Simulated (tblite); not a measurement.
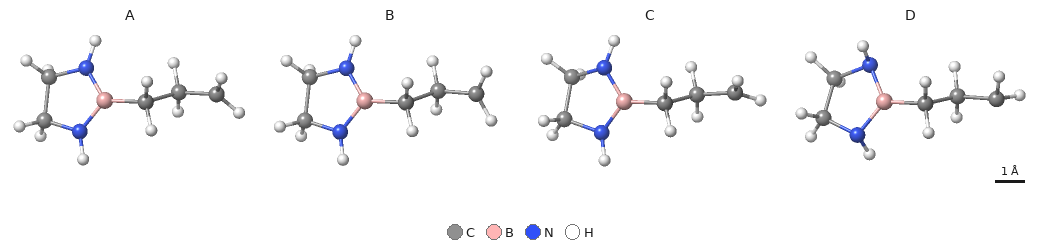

4 geometries from one relaxation of C₅H₁₂BN₂ (multiplicity 2), in shuffled order. A ball-and-stick model, seen from a free direction.

Level of theory: GFN2-xTB geometry optimisation, gas phase in tblite. 

Order the frames from highest to lowest energy.

D, C, A, B. They are steps 0, 23, 76, 122, at +36.6 kcal/mol, +2.24 kcal/mol, +0.37 kcal/mol relative to the last. Over 122 geometry steps the energy falls by 36.6 kcal/mol. The atom that moves furthest after the best rigid fit is an H atom (1.12 Å). By element the largest moves are H 1.12 Å, C 0.24 Å, N 0.21 Å, B 0.03 Å. Near-neighbour distances that change, for instance: B–N 1.516 → 1.405 Å, C–C 1.536 → 1.468 Å, H–N 1.057 → 1.003 Å, C–H 1.112 → 1.074 Å. Among the angles between lasting bonds that change: B–N–H 105.9° → 130.2°, B–N–H 106.7° → 130.2°, B–N–C 100.9° → 112.5°. Cost: 0.84 s on 1 thread of Arm Neoverse V1, on a shared host.
